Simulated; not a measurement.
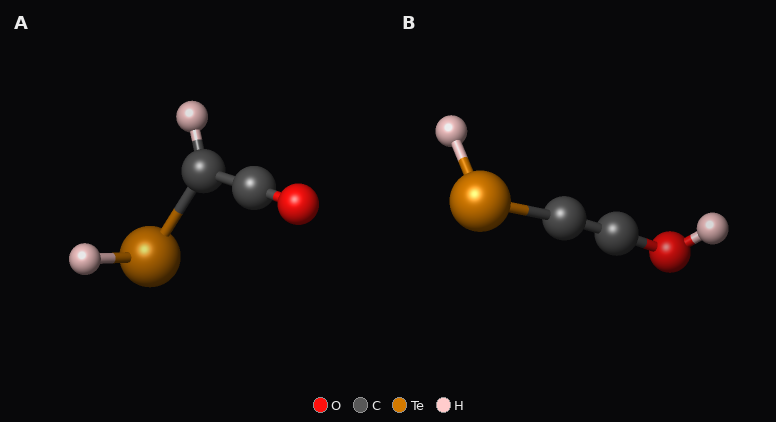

2 stationary structures of one formula. Geometries: PBE0-D4/def2-TZVP. Electronic energies: RHF-CCSD(T) (frozen core)/def2-TZVPP, without zero-point energy. No frequency run is at hand to confirm each as a minimum.

Rank them by energy, lowest first.

Answer. A is lowest (C1); B lies 1.463 eV above it.

Give E(B) − E(A) in eV at these levels too: ωB97M-V/def2-TZVPP; RHF-CCSD(T) (frozen core)/def2-TZVPP; r2SCAN-D4/def2-TZVPP; PBE-D4/def2-TZVPP; PBE0-D4/def2-TZVPP; B3LYP-D4/def2-TZVPP; PBE0-D4/def2-TZVP.

```csv
level,E(B) − E(A) (eV)
ωB97M-V/def2-TZVPP,+1.530
RHF-CCSD(T) (frozen core)/def2-TZVPP,+1.463
r2SCAN-D4/def2-TZVPP,+1.670
PBE-D4/def2-TZVPP,+1.637
PBE0-D4/def2-TZVPP,+1.579
B3LYP-D4/def2-TZVPP,+1.592
PBE0-D4/def2-TZVP,+1.611
```

Time and hardware: 14 timed runs behind this (inputs of 6 atoms) took 1.4 to 56 s of wall time each (median 2.8 s), on 2 threads of Arm Neoverse V2. The hosts were shared, so the times are rough. The program was a development build.
